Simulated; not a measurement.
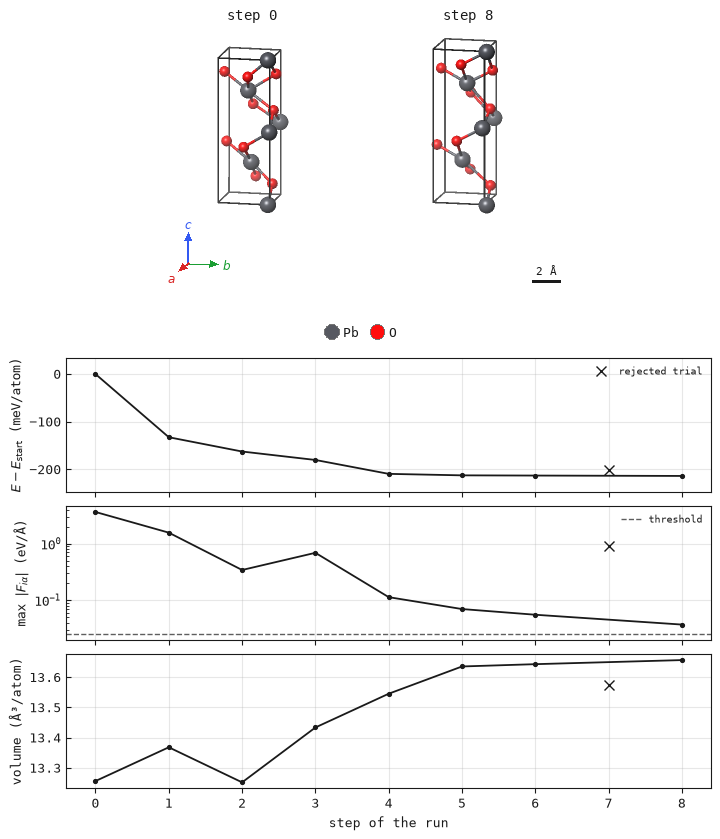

First and last geometry of a relaxation of crystalline PbO₂ (a generated structure, set up in P1) (coarse preliminary run), with the history of the run. Style: ball-and-stick. Shown: the cell of the calculation, slightly off an axis.

These are results of DFT PBE, scalar-relativistic, plane waves, PAW, not measurements.

Input file:
```yaml
crystal:
  lattice:
    - [2.7399062826, -2.6237153492, -0.0042059055]
    - [2.8138410686, 2.6971467682, 0.0101677388]
    - [0.0118375073, 0.0283452587, 10.768557043]
  atoms:
    - { symbol: Pb, position: [0.0027858421, -0.0117922072, 0.5016547773] }
    - { symbol: Pb, position: [-0.043397846, -0.0454818154, -0.0030800123] }
    - { symbol: Pb, position: [0.5099244118, 0.5371586317, 0.2539709548] }
    - { symbol: Pb, position: [0.4706142844, 0.472099344, 0.7450970962] }
    - { symbol: O, position: [0.5480645015, 0.9541871402, 0.1143006679] }
    - { symbol: O, position: [0.5337479612, 0.9707297023, 0.6200742093] }
    - { symbol: O, position: [0.9594307668, 0.4856977464, 0.3880320107] }
    - { symbol: O, position: [0.9655319462, 0.5654490446, 0.8759765992] }
    - { symbol: O, position: [0.4967054813, 0.0574446183, 0.3902365704] }
    - { symbol: O, position: [0.4562957402, 0.0095497553, 0.8675369614] }
    - { symbol: O, position: [0.0302641315, 0.524463999, 0.122177942] }
    - { symbol: O, position: [0.0700327791, 0.4804940408, 0.6240222231] }
basis:
  ecutwfc: 420
kpoints:
  mp_grid: { grid: [6, 6, 2] }
hamiltonian:
  xc: pbe
scf:
  occupations: { method: gaussian, width: 0.2 }
  lower_state_search: "off"
output:
  forces: true
  stress: true
  eigenvalues: true
relax:
  adjacent_minimum: "off"
  f_tol: 0.025
  max_steps: 60
  cell: { stress_tol: 0.25 }
```

Run as
```bash
dft run input.yaml --threads 1 --pin off --max-ram 2560MiB --backend cpu --events-out ev --progress --plain --runs-dir out
```

**What do the curves and the structures tell?**

The run was cut off at its time limit before the relaxation converged, so the last structure is only a point on the way. The largest move relative to the cell is that of O9, 0.66 Å along [0 −2 −1]. Largest moves by element: O 0.66 Å, Pb 0.39 Å. Cell: a 3.794 → 3.734 Å (−1.6 %), b 3.898 → 3.846 Å (−1.3 %), c 10.769 → 11.413 Å (+6.0 %), α 89.7° → 89.8°, β 90.1° → 90.3°, γ 87.5° → 89.9°. Volume +3.0 %. Near-neighbour distances that change, for instance: Pb2–O11 2.155 → 2.792 Å, Pb3–O5 2.218 → 2.781 Å, Pb2–O8 2.710 → 2.177 Å, Pb4–O12 2.625 → 2.164 Å. Among the angles between lasting bonds that change: O10–Pb2–O11 96.5° → 120.2°, Pb1–O9–Pb1 114.1° → 93.3°, O9–Pb3–O9 105.9° → 123.5°. The space group stays P1 (No. 1). After 7 accepted moves (8 points after the start) the energy has fallen by 214 meV per atom. Largest force component: 3.6 eV/Å at the start, 0.037 eV/Å at the end. The pressure goes from 6.98 to −0.02 GPa. The line search rejected the trial step at point 7 of the run. Cost: 9.7 min on 1 thread of Arm Neoverse V1, on a shared host, peak memory 0.55 GiB.

```
step  E − E(0), meV/atom  largest force component, eV/Å  pressure, GPa  volume, Å³/atom      note
   0                0.00                         3.6352           6.98           13.257          
   1             -132.56                         1.5660           0.90           13.368          
   2             -162.55                         0.3422           0.41           13.252          
   3             -180.26                         0.6891          -0.73           13.434          
   4             -209.41                         0.1132           0.63           13.546          
   5             -212.54                         0.0698          -0.04           13.636          
   6             -212.97                         0.0553          -0.05           13.643          
   7             -201.39                         0.9006           0.53           13.574  rejected
   8             -213.79                         0.0371          -0.02           13.657
```
